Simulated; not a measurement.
## Geometry relaxation, with input and output: GeCl₂ (part 1 of 2)

GeCl₂ (slab, 3 atoms in the cell), computed with DFT PBE+D3(BJ), scalar-relativistic, plane waves, PAW, no spin polarisation.

It belongs to a series of runs on one base structure; here: sheet relaxed with its cell in the plane.

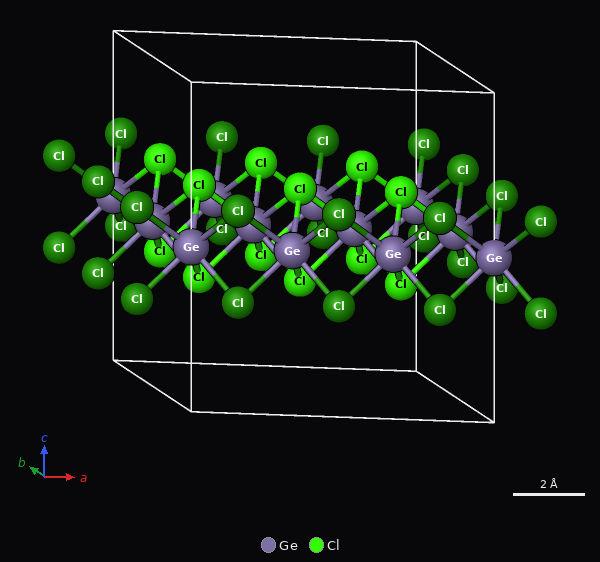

The structure as given in the input (ball-and-stick view of the 3 × 2 repeat of the cell, with the vacuum cut short, seen slightly off an axis; neighbours outside the cell are drawn fainter). An atom can appear more than once, as a periodic image. Near neighbours in the periodic cell (some may lie outside the picture): Ge has 6 Cl at 2.15 Å; Cl has 3 Ge at 2.15 Å.

### Input
```yaml
crystal:
  lattice:
    - [2.8837712, 0.0, 0.0]
    - [-1.4418856, 2.49741912, 0.0]
    - [0.0, 0.0, 22.7073473266]
  atoms:
    - { symbol: Ge, position: [0.0, 0.0, 0.5] }
    - { symbol: Cl, position: [0.33333333, 0.66666667, 0.5596139057] }
    - { symbol: Cl, position: [0.33333333, 0.66666667, 0.4403860943] }
basis:
  ecutwfc: 420.0
  fft_grid_basis: typed
kpoints:
  mp_grid: { grid: [15, 15, 1] }
hamiltonian:
  xc: pbe
  dispersion: d3bj
  pseudopotentials: { kind: paw }
scf:
  occupations: { method: gaussian, width: 0.05 }
output:
  forces: true
  eigenvalues: true
  stress: true
efield:
  axis: 3
  dipole_correction: true
  ramp_width: 0.04
relax:
  adjacent_minimum: "off"
  f_tol: 0.02
  max_steps: 60
  cell: { fix: [c, alpha, beta], stress_tol: 0.05 }
```

Command:
```bash
dft run input.yaml --threads 1 --pin off --max-ram 2211MiB --backend cpu --events-out ev --progress --plain --runs-dir out
```

### Log
```
Engine: dft, aarch64-unknown-linux-gnu
Pseudopotentials: kind: paw
Pseudopotential: Ge, paw, valence charge 14, recommended cutoff 420 eV (normal), Ge.paw
Pseudopotential: Cl, paw, valence charge 7, recommended cutoff 420 eV (normal), Cl.paw
Functional definition: PBE
  parameter kappa = 0.804
  parameter beta = 0.06672455060314922
  exchange = pbe_x(kappa = kappa, mu = beta*pi^2/3)
  correlation = pbe_c(beta = beta)
Crystal: 3 atoms, lattice volume = 163.538 Å³
Basis set: ecut = 420 eV, 3207 PW (Γ), exchange–correlation on 40×40×320 points (8 copies of the dense FFT grid, shifted against one another)
Bands: 18, of which v1, the nominal top of the filled ones, is band 14 counted from 1 (13 counted from 0)
Symmetry: 6 space group operations
k-points: 27 of 225 (time reversal used)
Non-local potential: Ge, projectors of the file, l = 0: 2, l = 1: 2, l = 2: 3, l = 3: 1
Non-local potential: Cl, projectors of the file, l = 0: 2, l = 1: 2, l = 2: 2
PAW form: soft (Blöchl's): semilocal exchange-correlation on the pseudo side does not see the compensation charge
PAW one-centre angular grid: Ge, 590 points (default); XC on 64 Gauss nodes
PAW one-centre angular grid: Cl, 110 points (default); XC on 64 Gauss nodes
Initial density: superposition of atomic densities (neutral atoms: chi_scale 0, normalization atom), corrected by the library's trained network
Initial wavefunctions: pseudopotential atomic-orbital guess
Functional: x = pbe(κ = 0.804, μ = 0.2195149727645171), c = pbe(β = 0.06672455060314922)
SCF iter   1: F=—  HF=-6448.980141 eV  |F-HF|=—  |Δ(HF+E_count)|=         —  Δρ=1.01e-2  dr2=7.01e-1  ethr=1.77e-3  p=0.000 e·Å  D=4.90e-14 V/Å  ΔV_dip=-0.00 eV  dr2_dipole=2.87e-9  V_vac-E_F(+/−)=1.09/1.09 eV  ⟨swp⟩=9.9  Hψ=3404  notcnv=0
efield: sawtooth ramp at fractional position 0.9800 (placed from the atoms, in the widest stretch of the axis that holds none; the zero of the levels goes with the place), width 0.0400; the density the first Hamiltonian is built on has a dipole p = 0.000 e·Å; the dipole correction subtracts the counter field D = 4.90e-14 V/Å, which shifts the + side's vacuum level by -0.00 eV against the − side's; the planar-averaged density in the ramp window peaks in size at 1.3e-5 e/Å³
preconditioner: auto → LDOS  [insulator: Δε(μ)=0.129 eV  Ē_g=19.121 eV  σ=0.050 eV  W_gap=0.68  n_scr=14 (ndim 8)  ℏωp=15.4 eV  f_vac=0.728  D(μ)=1.21/eV (n_scr^D=8)  ε∞_Penn≈1.6  β→1.0]
SCF iter   2: F=—  HF=-6448.961933 eV  |F-HF|=—  |Δ(HF+E_count)|=   1.82e-2  Δρ=1.29e-2  dr2=4.93e-1  ethr=1.77e-3  p=0.000 e·Å  D=2.67e-5 V/Å  ΔV_dip=-0.00 eV  dr2_dipole=5.34e-9  V_vac-E_F(+/−)=3.62/3.62 eV  ⟨swp⟩=4.7  Hψ=1511  notcnv=0  defer=2
SCF iter   3: F=—  HF=-6448.814057 eV  |F-HF|=—  |Δ(HF+E_count)|=   1.48e-1  Δρ=1.56e-3  dr2=3.02e-3  ethr=1.76e-3  p=0.000 e·Å  D=1.31e-5 V/Å  ΔV_dip=-0.00 eV  dr2_dipole=7.53e-10  V_vac-E_F(+/−)=2.95/2.95 eV  ⟨swp⟩=3.6  Hψ=1009  notcnv=0  defer=2
SCF iter   4: F=—  HF=-6448.814607 eV  |F-HF|=—  |Δ(HF+E_count)|=   5.50e-4  Δρ=3.17e-4  dr2=5.34e-4  ethr=1.08e-5  p=-0.000 e·Å  D=-8.64e-7 V/Å  ΔV_dip=0.00 eV  dr2_dipole=6.63e-11  V_vac-E_F(+/−)=2.99/2.99 eV  ⟨swp⟩=3.5  Hψ=1338  notcnv=0  defer=2
SCF iter   5: F=—  HF=-6448.814530 eV  |F-HF|=—  |Δ(HF+E_count)|=   7.74e-5  Δρ=1.01e-4  dr2=2.10e-5  ethr=1.91e-6  p=0.000 e·Å  D=5.78e-8 V/Å  ΔV_dip=-0.00 eV  dr2_dipole=1.34e-11  V_vac-E_F(+/−)=3.03/3.03 eV  ⟨swp⟩=2.2  Hψ=712  notcnv=0  defer=2
SCF iter   6: F=—  HF=-6448.814524 eV  |F-HF|=—  |Δ(HF+E_count)|=   5.59e-6  Δρ=2.99e-5  dr2=2.45e-6  ethr=7.48e-8  p=-0.000 e·Å  D=-9.54e-7 V/Å  ΔV_dip=0.00 eV  dr2_dipole=2.87e-11  V_vac-E_F(+/−)=3.03/3.03 eV  ⟨swp⟩=2.6  Hψ=952  notcnv=0  defer=2
SCF iter   7: F=—  HF=-6448.814525 eV  |F-HF|=—  |Δ(HF+E_count)|=   1.25e-6  Δρ=8.75e-6  dr2=6.33e-8  ethr=3.57e-10  p=0.000 e·Å  D=7.15e-7 V/Å  ΔV_dip=-0.00 eV  dr2_dipole=1.46e-11  V_vac-E_F(+/−)=3.03/3.03 eV  ⟨swp⟩=9.2  Hψ=3579  notcnv=0
iter 8 did not close the SCF: its close was put off until two iterations running show no level that it waits for move by more than its bar (scf_convergence_deferred on its scf_iter line)
SCF iter   8: F=-6448.814526 eV  HF=-6448.814526 eV  |F-HF|=6.03e-8  |Δ(HF+E_count)|=   2.27e-7  Δρ=2.69e-6  dr2=5.07e-9  ethr=2.26e-10  p=-0.000 e·Å  D=-2.75e-7 V/Å  ΔV_dip=0.00 eV  dr2_dipole=2.48e-12  V_vac-E_F(+/−)=3.03/3.03 eV  ⟨swp⟩=7.0  Hψ=2407  notcnv=0
iter 9 did not close the SCF: its close was put off until two iterations running show no level that it waits for move by more than its bar (scf_convergence_deferred on its scf_iter line)
SCF iter   9: F=-6448.814526 eV  HF=-6448.814526 eV  |F-HF|=1.29e-8  |Δ(HF+E_count)|=   5.27e-8  Δρ=6.29e-7  dr2=2.70e-10  ethr=1.81e-11  p=0.000 e·Å  D=1.43e-7 V/Å  ΔV_dip=-0.00 eV  dr2_dipole=5.93e-13  V_vac-E_F(+/−)=3.03/3.03 eV  ⟨swp⟩=3.0  Hψ=1977  notcnv=0
SCF iter  10: F=-6448.814526 eV  HF=-6448.814526 eV  |F-HF|=1.25e-9  |Δ(HF+E_count)|=   1.18e-8  Δρ=1.37e-7  dr2=1.47e-11  ethr=1.00e-12  p=-0.000 e·Å  D=-9.71e-8 V/Å  ΔV_dip=0.00 eV  dr2_dipole=2.68e-13  V_vac-E_F(+/−)=3.03/3.03 eV  ⟨swp⟩=1.9  Hψ=1614  notcnv=0
SCF 1 converged in 10 iterations: F = -6448.814526 eV  dr2 = 1.47e-11
  greatest PAW one-centre occupation: 0.999 electrons in one spin orbital (limit 2), on the Ge atom at site 0 (counted from 0), in its partial waves of l = 2
relax step   1: F+E_penalty+E_count = -6448.81452569 eV  Δ(F+E_penalty+E_count) = +0.000e0 eV  max|allowed force component| = 1.002e1 eV/Å  Δτ_max = 0.0000 Å  P = +23.014 GPa  Ω = 163.538 Å³  fix = [c, alpha, beta]  reactions: c +26.570 GPa  (10 SCF iters, dr2 threshold 1.00e-7 eV, accepted)
Crystal: 3 atoms, lattice volume = 170.585 Å³
Basis set: ecut = 420 eV, 3279 PW (Γ), exchange–correlation on 40×40×320 points (8 copies of the dense FFT grid, shifted against one another)
Initial density: handed on by an earlier stage of this run
Initial wavefunctions: those handed on with the density
iter 1 solved again at ethr=7.11e-4 eV; its pass at ethr=3.10e-3 eV (dr2=1.99e-1 eV) is discarded
SCF iter   1: F=—  HF=-6452.690164 eV  |F-HF|=—  |Δ(HF+E_count)|=         —  Δρ=8.21e-3  dr2=2.01e-1  ethr=7.11e-4  p=-0.000 e·Å  D=-9.71e-8 V/Å  ΔV_dip=0.00 eV  dr2_dipole=1.41e-12  V_vac-E_F(+/−)=4.03/4.03 eV  ⟨swp⟩=1.7  Hψ=3623  notcnv=0
efield: sawtooth ramp at fractional position 0.9800 (handed on by an earlier solve), width 0.0400; the density the first Hamiltonian is built on has a dipole p = -0.000 e·Å; the dipole correction subtracts the counter field D = -9.71e-8 V/Å, which shifts the + side's vacuum level by +0.00 eV against the − side's; the planar-averaged density in the ramp window peaks in size at 1.3e-5 e/Å³
preconditioner: auto → LDOS  [metal: Δε(μ)=0.008 eV  Ē_g=18.734 eV  σ=0.050 eV  W_gap=0.09  n_scr=14 (ndim 8)  ℏωp=15.0 eV  f_vac=0.708  D(μ)=3.12/eV (n_scr^D=12)  β→1.0]
SCF iter   2: F=—  HF=-6452.673584 eV  |F-HF|=—  |Δ(HF+E_count)|=   1.66e-2  Δρ=4.82e-3  dr2=4.47e-2  ethr=7.11e-4  p=-0.000 e·Å  D=-2.73e-7 V/Å  ΔV_dip=0.00 eV  dr2_dipole=1.39e-12  V_vac-E_F(+/−)=4.16/4.16 eV  ⟨swp⟩=2.6  Hψ=819  notcnv=0
SCF iter   3: F=—  HF=-6452.667446 eV  |F-HF|=—  |Δ(HF+E_count)|=   6.14e-3  Δρ=2.61e-3  dr2=4.07e-2  ethr=1.60e-4  p=-0.000 e·Å  D=-1.67e-7 V/Å  ΔV_dip=0.00 eV  dr2_dipole=2.55e-13  V_vac-E_F(+/−)=4.16/4.16 eV  ⟨swp⟩=2.1  Hψ=817  notcnv=0
SCF iter   4: F=—  HF=-6452.661384 eV  |F-HF|=—  |Δ(HF+E_count)|=   6.06e-3  Δρ=1.56e-3  dr2=1.07e-2  ethr=1.45e-4  p=-0.000 e·Å  D=-1.99e-7 V/Å  ΔV_dip=0.00 eV  dr2_dipole=1.46e-13  V_vac-E_F(+/−)=4.20/4.20 eV  ⟨swp⟩=2.1  Hψ=684  notcnv=0
SCF iter   5: F=—  HF=-6452.659112 eV  |F-HF|=—  |Δ(HF+E_count)|=   2.27e-3  Δρ=5.87e-4  dr2=4.09e-4  ethr=3.84e-5  p=-0.000 e·Å  D=-5.49e-8 V/Å  ΔV_dip=0.00 eV  dr2_dipole=4.05e-19  V_vac-E_F(+/−)=4.25/4.25 eV  ⟨swp⟩=2.9  Hψ=1051  notcnv=0
SCF iter   6: F=—  HF=-6452.658938 eV  |F-HF|=—  |Δ(HF+E_count)|=   1.74e-4  Δρ=1.51e-4  dr2=5.65e-5  ethr=1.46e-6  p=-0.000 e·Å  D=-6.77e-8 V/Å  ΔV_dip=0.00 eV  dr2_dipole=1.39e-13  V_vac-E_F(+/−)=4.26/4.26 eV  ⟨swp⟩=2.1  Hψ=904  notcnv=0
SCF iter   7: F=—  HF=-6452.658921 eV  |F-HF|=—  |Δ(HF+E_count)|=   1.74e-5  Δρ=5.07e-5  dr2=6.04e-6  ethr=2.02e-7  p=-0.000 e·Å  D=-4.31e-8 V/Å  ΔV_dip=0.00 eV  dr2_dipole=7.56e-14  V_vac-E_F(+/−)=4.26/4.26 eV  ⟨swp⟩=2.0  Hψ=882  notcnv=0
SCF iter   8: F=—  HF=-6452.658930 eV  |F-HF|=—  |Δ(HF+E_count)|=   8.88e-6  Δρ=9.34e-6  dr2=4.77e-7  ethr=2.16e-8  p=-0.000 e·Å  D=-2.07e-8 V/Å  ΔV_dip=0.00 eV  dr2_dipole=2.32e-14  V_vac-E_F(+/−)=4.27/4.27 eV  ⟨swp⟩=2.1  Hψ=707  notcnv=0
iter 9 did not close the SCF: its close was put off until two iterations running show no level that it waits for move by more than its bar (scf_convergence_deferred on its scf_iter line)
SCF iter   9: F=-6452.658930 eV  HF=-6452.658930 eV  |F-HF|=5.12e-8  |Δ(HF+E_count)|=   2.04e-7  Δρ=2.13e-6  dr2=2.05e-8  ethr=1.07e-9  p=-0.000 e·Å  D=-1.58e-8 V/Å  ΔV_dip=0.00 eV  dr2_dipole=3.50e-14  V_vac-E_F(+/−)=4.27/4.27 eV  ⟨swp⟩=9.9  Hψ=2587  notcnv=0
iter 10 did not close the SCF: its close was put off until two iterations running show no level that it waits for move by more than its bar (scf_convergence_deferred on its scf_iter line)
SCF iter  10: F=-6452.658930 eV  HF=-6452.658930 eV  |F-HF|=6.60e-9  |Δ(HF+E_count)|=   4.96e-8  Δρ=5.44e-7  dr2=5.68e-10  ethr=7.33e-11  p=-0.000 e·Å  D=-1.28e-10 V/Å  ΔV_dip=0.00 eV  dr2_dipole=4.74e-16  V_vac-E_F(+/−)=4.27/4.27 eV  ⟨swp⟩=3.7  Hψ=1882  notcnv=0
SCF iter  11: F=-6452.658930 eV  HF=-6452.658930 eV  |F-HF|=3.41e-10  |Δ(HF+E_count)|=   6.40e-9  Δρ=9.43e-8  dr2=1.21e-11  ethr=2.03e-12  p=-0.000 e·Å  D=-9.16e-9 V/Å  ΔV_dip=0.00 eV  dr2_dipole=2.31e-14  V_vac-E_F(+/−)=4.27/4.27 eV  ⟨swp⟩=1.8  Hψ=1407  notcnv=0
the search or the solves at the SCF's close seem to have found levels that the self-consistency loop had missed (the run counts 2). By its estimate they hold under 1e-12 electrons; where the run keeps them, the occupations were computed again with them
SCF 2 converged in 11 iterations: F = -6452.658930 eV  dr2 = 1.21e-11
relax step   2: F+E_penalty+E_count = -6452.65892987 eV  Δ(F+E_penalty+E_count) = -3.844e0 eV  max|allowed force component| = 5.524e0 eV/Å  Δτ_max = 0.1983 Å  P = +14.470 GPa  Ω = 170.585 Å³  energy of the carried Pulay correction = -4.360e-4 eV  fix = [c, alpha, beta]  reactions: c +16.105 GPa  (11 SCF iters, dr2 threshold 3.00e-7 eV, accepted)
[... from here on the SCF iterations and repeated set-up lines of each step are left out, up to the last step ...]
SCF 3 converged in 9 iterations: F = -6454.997475 eV  dr2 = 6.54e-9
relax step   3: F+E_penalty+E_count = -6454.99747526 eV  Δ(F+E_penalty+E_count) = -2.339e0 eV  max|allowed force component| = 1.631e0 eV/Å  Δτ_max = 0.1870 Å  P = +6.309 GPa  Ω = 187.165 Å³  energy of the carried Pulay correction = -1.393e-3 eV  fix = [c, alpha, beta]  reactions: c +4.852 GPa  (9 SCF iters, dr2 threshold 3.00e-7 eV, accepted)
SCF 4 converged in 8 iterations: F = -6455.681418 eV  dr2 = 1.36e-8
relax step   4: F+E_penalty+E_count = -6455.68141798 eV  Δ(F+E_penalty+E_count) = -6.839e-1 eV  max|allowed force component| = 5.901e-1 eV/Å  Δτ_max = 0.0389 Å  P = +3.233 GPa  Ω = 204.785 Å³  energy of the carried Pulay correction = -2.316e-3 eV  fix = [c, alpha, beta]  reactions: c +1.618 GPa  (8 SCF iters, dr2 threshold 3.00e-7 eV, accepted)
SCF 5 converged in 8 iterations: F = -6456.023023 eV  dr2 = 5.95e-8
relax step   5: F+E_penalty+E_count = -6456.02302331 eV  Δ(F+E_penalty+E_count) = -3.416e-1 eV  max|allowed force component| = 7.087e-2 eV/Å  Δτ_max = 0.0023 Å  P = +1.340 GPa  Ω = 223.205 Å³  energy of the carried Pulay correction = -3.193e-3 eV  fix = [c, alpha, beta]  reactions: c +0.108 GPa  (8 SCF iters, dr2 threshold 3.00e-7 eV, accepted)
SCF 6 converged in 7 iterations: F = -6456.156103 eV  dr2 = 9.31e-8
relax step   6: F+E_penalty+E_count = -6456.15610310 eV  Δ(F+E_penalty+E_count) = -1.331e-1 eV  max|allowed force component| = 7.879e-2 eV/Å  Δτ_max = 0.0364 Å  P = +0.079 GPa  Ω = 242.211 Å³  energy of the carried Pulay correction = -4.016e-3 eV  fix = [c, alpha, beta]  reactions: c -0.350 GPa  (7 SCF iters, dr2 threshold 3.00e-7 eV, accepted)
SCF 7 converged in 6 iterations: F = -6456.161587 eV  dr2 = 1.50e-7
relax step   7: F+E_penalty+E_count = -6456.16158727 eV  Δ(F+E_penalty+E_count) = -5.484e-3 eV  max|allowed force component| = 3.937e-2 eV/Å  Δτ_max = 0.0190 Å  P = -0.141 GPa  Ω = 246.994 Å³  energy of the carried Pulay correction = -4.212e-3 eV  fix = [c, alpha, beta]  reactions: c -0.290 GPa  (6 SCF iters, dr2 threshold 3.00e-7 eV, accepted)
SCF 8 converged in 5 iterations: F = -6456.161838 eV  dr2 = 9.36e-8
relax step   8: F+E_penalty+E_count = -6456.16183785 eV  Δ(F+E_penalty+E_count) = -2.506e-4 eV  max|allowed force component| = 1.202e-2 eV/Å  Δτ_max = 0.0030 Å  P = -0.085 GPa  Ω = 246.664 Å³  energy of the carried Pulay correction = -4.198e-3 eV  fix = [c, alpha, beta]  reactions: c -0.226 GPa  (5 SCF iters, dr2 threshold 9.69e-8 eV, accepted)
SCF 9 converged in 11 iterations: F = -6456.302532 eV  dr2 = 9.16e-12
relax step   9: F+E_penalty+E_count = -6456.30253218 eV  Δ(F+E_penalty+E_count) = -1.407e-1 eV  max|allowed force component| = 1.070e-2 eV/Å  Δτ_max = 0.0000 Å  P = +0.710 GPa  Ω = 246.664 Å³  fix = [c, alpha, beta]  reactions: c -0.025 GPa  stress off target by 1.08e0 GPa on what of the cell is left free  SCF on the basis re-selected at this cell (its energy is not comparable with the rows above)  (11 SCF iters)
SCF 10 converged in 7 iterations: F = -6456.365655 eV  dr2 = 2.71e-7
relax step  10: F+E_penalty+E_count = -6456.36565499 eV  Δ(F+E_penalty+E_count) = -6.312e-2 eV  max|allowed force component| = 2.341e-2 eV/Å  Δτ_max = 0.0370 Å  P = +0.425 GPa  Ω = 258.862 Å³  energy of the carried Pulay correction = -2.997e-4 eV  fix = [c, alpha, beta]  reactions: c +0.050 GPa  (7 SCF iters, dr2 threshold 3.00e-7 eV, accepted)
SCF 11 converged in 9 iterations: F = -6456.397336 eV  dr2 = 7.38e-11
relax step  11: F+E_penalty+E_count = -6456.39733599 eV  Δ(F+E_penalty+E_count) = -3.168e-2 eV  max|allowed force component| = 8.850e-2 eV/Å  Δτ_max = 0.0375 Å  P = +0.162 GPa  Ω = 274.750 Å³  energy of the carried Pulay correction = -9.379e-4 eV  fix = [c, alpha, beta]  reactions: c +0.169 GPa  (9 SCF iters, dr2 threshold 3.00e-7 eV, accepted)
SCF 12 converged in 6 iterations: F = -6456.403096 eV  dr2 = 1.06e-7
relax step  12: F+E_penalty+E_count = -6456.40309574 eV  Δ(F+E_penalty+E_count) = -5.760e-3 eV  max|allowed force component| = 8.093e-2 eV/Å  Δτ_max = 0.0103 Å  P = +0.141 GPa  Ω = 279.493 Å³  energy of the carried Pulay correction = -1.125e-3 eV  fix = [c, alpha, beta]  reactions: c +0.154 GPa  (6 SCF iters, dr2 threshold 3.00e-7 eV, accepted)
SCF 13 converged in 8 iterations: F = -6456.288878 eV  dr2 = 2.96e-8
relax step  13: F+E_penalty+E_count = -6456.28887801 eV  Δ(F+E_penalty+E_count) = +1.142e-1 eV  max|allowed force component| = 5.449e-1 eV/Å  Δτ_max = 0.0588 Å  P = -0.969 GPa  Ω = 300.818 Å³  energy of the carried Pulay correction = -1.906e-3 eV  fix = [c, alpha, beta]  (8 SCF iters, dr2 threshold 3.00e-7 eV, rejected (line search))
SCF 14 converged in 11 iterations: F = -6456.405345 eV  dr2 = 1.84e-11
relax step  14: F+E_penalty+E_count = -6456.40534543 eV  Δ(F+E_penalty+E_count) = -2.250e-3 eV  max|allowed force component| = 1.663e-2 eV/Å  Δτ_max = 0.0082 Å  P = +0.029 GPa  Ω = 281.891 Å³  energy of the carried Pulay correction = -1.218e-3 eV  fix = [c, alpha, beta]  reactions: c +0.030 GPa  (11 SCF iters, accepted)
Basis set: ecut = 420 eV, 5499 PW (Γ), exchange–correlation on 54×54×320 points (8 copies of the dense FFT grid, shifted against one another)
iter 1 solved again at ethr=7.87e-7 eV; its pass at ethr=3.10e-3 eV (dr2=2.20e-4 eV) is discarded
```

Time and hardware: the run behind this (3 atoms in its input) took 3 min of wall time on one thread of Arm Neoverse V2, with a peak memory of 0.49 GiB. The host was shared, and the program was a development build.
